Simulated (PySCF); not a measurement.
# C3H10BNO2: a tour of settings

Which settings matter for C3H10BNO2 (`CNB(OC)OC`), and how do bad ones show?

The runs use PySCF 2.14.0, with density-fitted response routines of our own; the level of theory stands in each step. All values are computed, except where a source is named. Atoms count from 0, in the outputs and in this text.

## Step 1: The starting structure

17 atoms, charge 0, multiplicity 1; geometry from: GFN2-xTB.

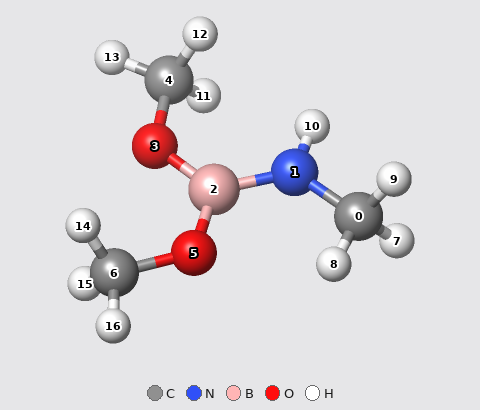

As it starts; carbon grey, nitrogen blue, boron pink, oxygen red, hydrogen white, atoms numbered.

## Step 2: Nuclear shieldings: PBE0/pcSseg-1

The job: settings as JSON, then the geometry in Å.

```
{"job": {"kind": "nmr", "xc": "PBE0", "basis": "pcSseg-1"}, "charge": 0, "multiplicity": 1}
C     -1.216404    -2.115580     0.349734
N     -0.046346    -1.290781     0.154616
B     -0.046512     0.109010    -0.008213
O      1.095501     0.855994    -0.194993
C      2.377239     0.290967    -0.241247
O     -1.251978     0.758584     0.020476
C     -1.314636     2.155534    -0.135712
H     -1.319962    -2.847382    -0.456943
H     -2.087255    -1.466701     0.353476
H     -1.165108    -2.651080     1.302559
H      0.814642    -1.811861     0.139428
H      2.467540    -0.424711    -1.065111
H      2.623286    -0.217808     0.696828
H      3.084565     1.106753    -0.398882
H     -0.784684     2.663049     0.674408
H     -0.867822     2.464099    -1.084110
H     -2.369064     2.433944    -0.116224
```

Method: GIAO PBE0/pcSseg-1 NMR shielding, non-relativistic, gas phase.

Command:

```console
OMP_NUM_THREADS=1 python probes_run.py task.json out
```

One launch serves the whole session: the jobs run in the order shown.

The log of the run:

```text
coarse grid: 13784 points
cycle   1  E = -349.8862584482  dE =  8.298e-01  |g| = 7.952e-01  |ddm| = 3.354e+00
cycle   2  E = -349.7812751484  dE =  1.050e-01  |g| = 1.114e+00  |ddm| = 1.322e+00
cycle   3  E = -350.0037216358  dE = -2.224e-01  |g| = 8.635e-02  |ddm| = 8.115e-01
cycle   4  E = -350.0047668322  dE = -1.045e-03  |g| = 4.466e-02  |ddm| = 7.235e-02
cycle   5  E = -350.0051639134  dE = -3.971e-04  |g| = 9.461e-03  |ddm| = 3.114e-02
cycle   6  E = -350.0051812350  dE = -1.732e-05  |g| = 2.564e-03  |ddm| = 7.145e-03
cycle   7  E = -350.0051826636  dE = -1.429e-06  |g| = 3.457e-04  |ddm| = 1.741e-03
final grid: 131960 points
cycle   8  E = -350.0625509113  dE = -3.470e-05  |g| = 1.267e-02  |ddm| = 2.485e-02
cycle   9  E = -350.0625236570  dE =  2.725e-05  |g| = 1.773e-02  |ddm| = 1.599e-02
cycle  10  E = -350.0625818424  dE = -5.819e-05  |g| = 1.626e-03  |ddm| = 9.715e-03
cycle  11  E = -350.0625824186  dE = -5.762e-07  |g| = 1.391e-04  |ddm| = 1.185e-03
cycle  12  E = -350.0625824218  dE = -3.183e-09  |g| = 7.919e-05  |ddm| = 1.672e-04
cycle  13  E = -350.0625824231  dE = -1.337e-09  |g| = 1.782e-05  |ddm| = 7.359e-05
cycle  14  E = -350.0625824232  dE = -6.003e-11  |g| = 6.120e-06  |ddm| = 1.363e-05
converged SCF energy = -350.0625824232

GIAO shielding tensors (ppm)
atom      isotropic    diamagn.    paramagn.     s11        s22        s33       span
  0 C      156.845     243.064     -86.219    131.954    151.855    186.725     54.770
  1 N      212.812     325.014    -112.202    179.954    219.306    239.176     59.222
  2 B       81.356     200.539    -119.183     69.645     85.727     88.697     19.051
  3 O      277.784     398.028    -120.244    173.687    308.743    350.921    177.234
  4 C      133.950     244.530    -110.580    107.281    110.523    184.046     76.766
  5 O      280.107     397.321    -117.214    180.979    313.454    345.888    164.909
  6 C      133.345     242.809    -109.464    107.375    111.094    181.566     74.191
  7 H       29.083      28.251       0.832     23.755     27.060     36.434     12.679
  8 H       28.274      30.037      -1.763     23.160     29.250     32.412      9.253
  9 H       29.081      28.237       0.844     23.761     27.054     36.428     12.667
 10 H       30.276      35.747      -5.471     21.089     31.874     37.866     16.777
 11 H       28.177      30.502      -2.325     24.494     25.957     34.080      9.586
 12 H       28.176      30.496      -2.320     24.499     25.949     34.079      9.579
 13 H       27.743      28.459      -0.716     23.320     25.927     33.982     10.662
 14 H       27.993      29.608      -1.615     24.057     25.809     34.113     10.057
 15 H       27.946      29.689      -1.743     23.958     25.945     33.935      9.977
 16 H       28.016      28.183      -0.166     23.673     26.167     34.209     10.536
```

Wall time 21 s (1 thread of Arm Neoverse V1, shared host); peak memory 0.74 GiB.

Shifts follow as δ = σ(reference) − σ, with reference shieldings (ppm) from runs at the same level and on the same kind of geometry: ¹H TMS 31.72, ¹³C TMS 186.9, ¹⁵N NH3 267.7, ¹⁷O H2O 336.1, ¹¹B BF3·OEt2 100.1. The references are single molecules in the gas phase, so shifts against H2O, NH3, PH3, H3PO4 or CFCl3 are not on the usual liquid scales and can be off by tens of ppm. Atoms listed in one row are averaged.

```csv
atoms,environment,σ (ppm),δ (ppm),δ scaled to CDCl3
"C4, C6",methyl carbon bonded to O,133.6,53.3,50.1
C0,methyl carbon bonded to N,156.8,30.1,27.4
"H11, H12, H13, H14, H15, H16",hydrogen on a methyl carbon bonded to O,28.01,3.71,3.60
"H7, H8, H9",hydrogen on a methyl carbon bonded to N,28.81,2.90,2.84
H10,"hydrogen on a nitrogen bonded to C, B",30.28,1.44,–
N1,"nitrogen bonded to C, B, H",212.8,54.9,–
B2,"boron bonded to N, 2 O",81.4,18.7,–
"O3, O5","oxygen bonded to C, B",278.9,57.1,–
```

The scaled column applies a straight-line fit of computed shieldings to shifts measured in CDCl3 (root-mean-square error 0.16 ppm for H, 1.9 ppm for C).

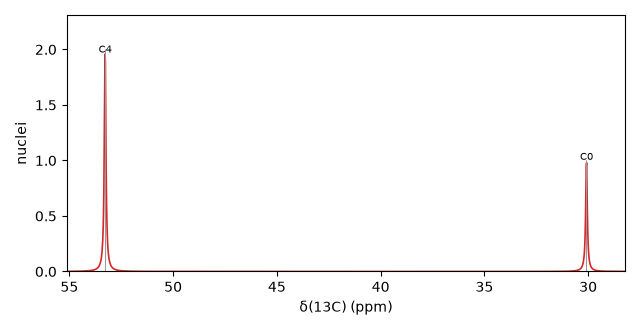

¹³C lines at the computed shifts, without couplings. Lines are broadened to a width of 0.09 ppm (Lorentzian).

The run also stored atomic charges by several schemes (e):

```csv
atoms,Mulliken,IAO,Hirshfeld,ESP fit
C0,-0.09,-0.29,-0.07,-0.15
N1,-0.58,-0.45,-0.20,-0.61
B2,0.64,0.50,0.24,0.68
"O3, O5",-0.54,-0.43,-0.19,-0.35
"C4, C6",-0.01,-0.19,-0.04,-0.20
```

Mulliken charges:

C0 -0.09; N1 -0.58; B2 0.64; O3 -0.54; C4 -0.02; O5 -0.54; C6 0.00; H7 0.10; H8 0.13; H9 0.10; H10 0.18; H11 0.09; H12 0.09; H13 0.12; H14 0.10; H15 0.10; H16 0.11

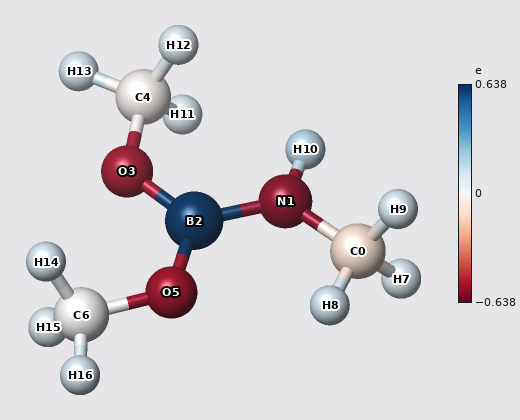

Mulliken charges, as colours on the atoms.

Mayer bond orders: C0–N1 0.96, N1–B2 1.17, B2–O3 1.08, O3–C4 0.91, B2–O5 1.10, O5–C6 0.90.

## Step 3: Ultraviolet spectrum: PBE0/def2-SVPD

Same as in step 2 but for these lines:

```diff
@@ -1,2 +1,2 @@
-{"job": {"kind": "nmr", "xc": "PBE0", "basis": "pcSseg-1"}, "charge": 0, "multiplicity": 1}
+{"job": {"kind": "uv", "xc": "PBE0", "basis": "def2-SVPD", "nstates": 6, "ntriplets": 2}, "charge": 0, "multiplicity": 1}
 C     -1.216404    -2.115580     0.349734
```

Method: TDDFT PBE0/def2-SVPD, vertical, gas phase, core orbitals frozen in the response.

The log of the run:

```text
coarse grid: 13784 points
cycle   1  E = -349.6980787263  dE =  7.659e-01  |g| = 7.567e-01  |ddm| = 6.972e+00
cycle   2  E = -349.5749355241  dE =  1.231e-01  |g| = 1.110e+00  |ddm| = 2.103e+00
cycle   3  E = -349.8114881801  dE = -2.366e-01  |g| = 8.064e-02  |ddm| = 1.181e+00
cycle   4  E = -349.8123695538  dE = -8.814e-04  |g| = 4.544e-02  |ddm| = 1.172e-01
cycle   5  E = -349.8128050235  dE = -4.355e-04  |g| = 9.141e-03  |ddm| = 5.144e-02
cycle   6  E = -349.8128218675  dE = -1.684e-05  |g| = 2.585e-03  |ddm| = 1.833e-02
cycle   7  E = -349.8128233892  dE = -1.522e-06  |g| = 2.828e-04  |ddm| = 4.189e-03
final grid: 131960 points
cycle   8  E = -349.8690915792  dE = -4.287e-05  |g| = 1.167e-02  |ddm| = 1.817e-01
cycle   9  E = -349.8690667216  dE =  2.486e-05  |g| = 1.640e-02  |ddm| = 3.303e-02
cycle  10  E = -349.8691195755  dE = -5.285e-05  |g| = 1.607e-03  |ddm| = 1.720e-02
cycle  11  E = -349.8691201696  dE = -5.941e-07  |g| = 1.305e-04  |ddm| = 2.008e-03
cycle  12  E = -349.8691201724  dE = -2.844e-09  |g| = 7.287e-05  |ddm| = 5.264e-04
cycle  13  E = -349.8691201737  dE = -1.226e-09  |g| = 1.750e-05  |ddm| = 1.602e-04
cycle  14  E = -349.8691201737  dE = -5.650e-11  |g| = 6.419e-06  |ddm| = 3.521e-05
converged SCF energy = -349.8691201737

Static polarisability (au): isotropic 68.185, principal 54.668 72.993 76.895

Singlet excitations
state   eV       nm        f      main configurations
  1   5.9864    207.1   0.00566   H->L 0.96
  2   6.8865    180.0   0.00074   H->L+1 0.87
  3   7.0374    176.2   0.01827   H->L+2 0.90
  4   7.2816    170.3   0.00019   H-1->L 0.92
  5   7.7231    160.5   0.11899   H->L+3 0.97
  6   7.7620    159.7   0.00116   H->L+4 0.89

Triplet excitations (Tamm-Dancoff, eV): 5.8369 6.7960
```

Wall time 37 s (1 thread of Arm Neoverse V1, shared host); peak memory 0.89 GiB.

The orbitals next to the gap, with their largest atomic shares:

```csv
orbital,eV,atoms
HOMO−3,-9.04,"O3 44 %, C4 14 %, O5 12 %"
HOMO−2,-8.85,"O5 42 %, C6 17 %, O3 10 %"
HOMO−1,-8.00,"O5 33 %, O3 32 %, C6 7 %"
HOMO,-6.81,"N1 51 %, C0 10 %, O5 10 %"
LUMO,0.38,"B2 38 %, C4 12 %, H10 8 %"
LUMO+1,1.12,"C6 18 %, B2 9 %, C4 8 %"
LUMO+2,1.26,"C0 22 %, C4 11 %, H9 10 %"
```

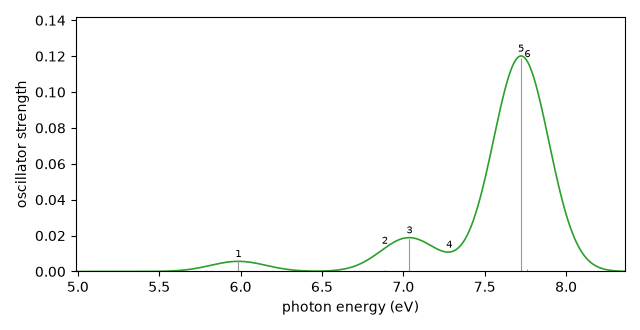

Absorption spectrum from the 6 singlet states computed; above the last one it falls off for lack of states. Lines are broadened to a width of 0.40 eV (Gaussian).

Ground-state properties from the same run:

```csv
property,computed
dipole moment (D),1.62
polarisability (Å³),10.10
HOMO–LUMO gap (eV),7.19
−ε(HOMO) (eV),6.81
```

(Part 1 of 2 ends here.)
